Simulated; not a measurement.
C₂₄H₁₀S₈ (SMILES c1cc2sc(-c3cc4sc(-c5cc6sc(-c7cc8sccc8s7)cc6s5)cc4s3)cc2s1)

| atom | x (Å) | y (Å) | z (Å) |
| --- | --- | --- | --- |
| C | -11.3702 | 0.1178 | -0.2147 |
| C | -10.5239 | 1.1728 | -0.4684 |
| C | -9.1667 | 0.7733 | -0.3452 |
| S | -7.6311 | 1.5608 | -0.5197 |
| C | -6.7726 | 0.0705 | -0.1278 |
| C | -5.3345 | 0.0612 | -0.1016 |
| C | -4.4585 | 1.1119 | -0.3512 |
| C | -3.1122 | 0.7094 | -0.2278 |
| S | -1.5765 | 1.4978 | -0.4006 |
| C | -0.7178 | 0.0062 | -0.0117 |
| C | 0.7177 | -0.0040 | 0.0144 |
| C | 1.5950 | 1.0461 | -0.2385 |
| C | 2.9405 | 0.6432 | -0.1141 |
| S | 4.4770 | 1.4300 | -0.2902 |
| C | 5.3345 | -0.0603 | 0.1030 |
| C | 6.7726 | -0.0703 | 0.1280 |
| C | 7.6471 | 0.9795 | -0.1209 |
| C | 8.9968 | 0.5749 | 0.0010 |
| S | 10.5368 | 1.3563 | -0.1709 |
| C | 11.3703 | -0.1206 | 0.2110 |
| C | 10.5235 | -1.1758 | 0.4619 |
| C | 9.1665 | -0.7752 | 0.3411 |
| S | 7.6306 | -1.5624 | 0.5140 |
| C | 4.4582 | -1.1099 | 0.3562 |
| C | 3.1120 | -0.7072 | 0.2322 |
| S | 1.5762 | -1.4947 | 0.4080 |
| C | -1.5948 | -1.0449 | 0.2380 |
| C | -2.9404 | -0.6419 | 0.1147 |
| S | -4.4766 | -1.4300 | 0.2872 |
| C | -7.6467 | -0.9790 | 0.1238 |
| C | -8.9965 | -0.5756 | -0.0005 |
| S | -10.5362 | -1.3573 | 0.1727 |
| H | -12.4604 | 0.1221 | -0.2334 |
| H | -10.8712 | 2.1740 | -0.7278 |
| H | -4.7939 | 2.1180 | -0.6094 |
| H | 1.2600 | 2.0515 | -0.5001 |
| H | 7.3121 | 1.9862 | -0.3775 |
| H | 12.4605 | -0.1255 | 0.2287 |
| H | 10.8705 | -2.1781 | 0.7178 |
| H | 4.7933 | -2.1152 | 0.6176 |
| H | -1.2596 | -2.0511 | 0.4961 |
| H | -7.3114 | -1.9845 | 0.3843 |

Geometry: r2SCAN-D4/def2-SVP.

Theory: RKS PBE0-D4/def2-SVP.

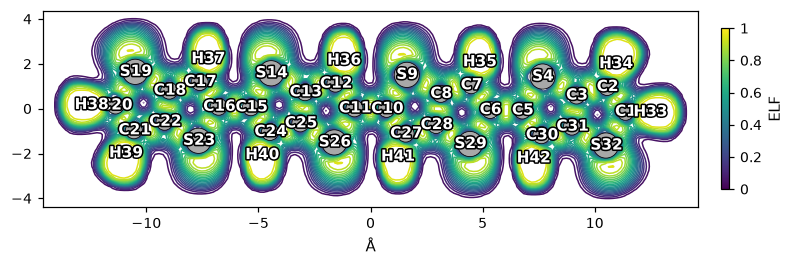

Figure 1. Electron localisation function on the molecular plane. Grey discs cover the atomic cores.

**Describe what can be read from this map.**

The plane passes through C, S and H nuclei.
C–C (1.38 Å): the ELF peaks at about 0.95 between the atoms (localised, covalent bonding).
C–S (1.73 Å): the ELF peaks at about 0.90 between the atoms (localised, covalent bonding).
C–H (1.09 Å): the ELF climbs to about 1 towards the hydrogen, as it does in any bond to H: an ordinary covalent bond to hydrogen.
C–C (1.42 Å): the ELF peaks at about 0.95 between the atoms; localised, covalent bonding.
The ELF also peaks beside S29, S32, S23, S26, S4, S9, S19 and S14, away from the bonds: lone-pair regions.

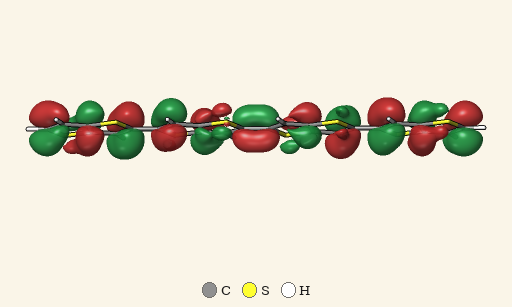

Figure 2. The HOMO−1 at ±0.05 Å⁻³ᐟ² (green and red are the two phases), seen from one side.

**Where does this orbital lie, and at what energy?**

No atom holds more than about 10 % of it (Hirshfeld); by element the shares are C 85 % and S 10 %; it changes sign across the molecular plane (π type); it is ungerade (odd under inversion). Its energy is −6.02 eV.

Run time: a run of the PBE0-D4/def2-SVP single point behind this (42 atoms in its input) took 17 s of wall time on one NVIDIA H100 GPU, with 2 threads of AMD EPYC 7R13. Launch command: `dft run in.yaml --threads 2 --pin off --events-out ev --progress --plain --max-ram 32768MiB --backend cuda --devices 0, --max-vram 18GiB`. The host and GPU were shared, so the time is rough. The program was a development build.
